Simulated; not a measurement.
# Bands of In₂Se₃ quintuple layer, 1 layers along high-symmetry lines

In₂Se₃ quintuple layer, 1 layers; a = 4.000 Å in the plane. These bands were calculated with the PBE functional (a plane-wave cutoff of 420 eV and 12 × 12 × 1 k-points). Zero is the top of the valence band.

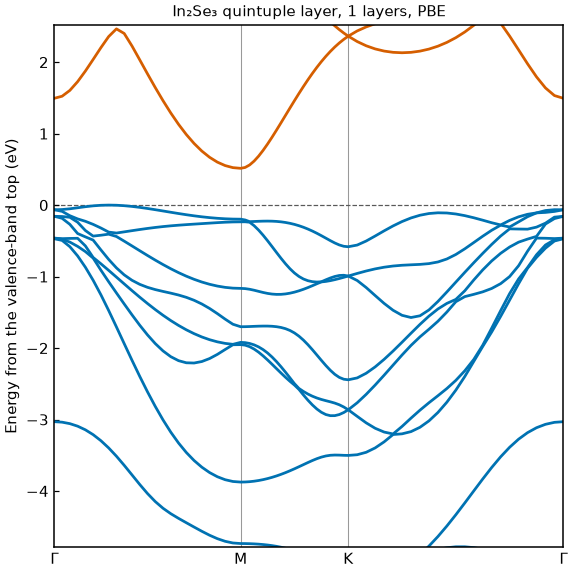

On the lines shown, the highest filled state is between Γ and M (about 29 % of the way from Γ), the lowest empty one at M. The gap between them is 0.51 eV and indirect; the smallest vertical gap is 0.71 eV, at M. Spin–orbit coupling is left out.

Run time: 1.7 min on 4 threads of Arm Neoverse N1, shared host (SCF, bands and DOS, PBE, In2Se3, 5 atoms, k-mesh 12×12×1, cutoff 420 eV).
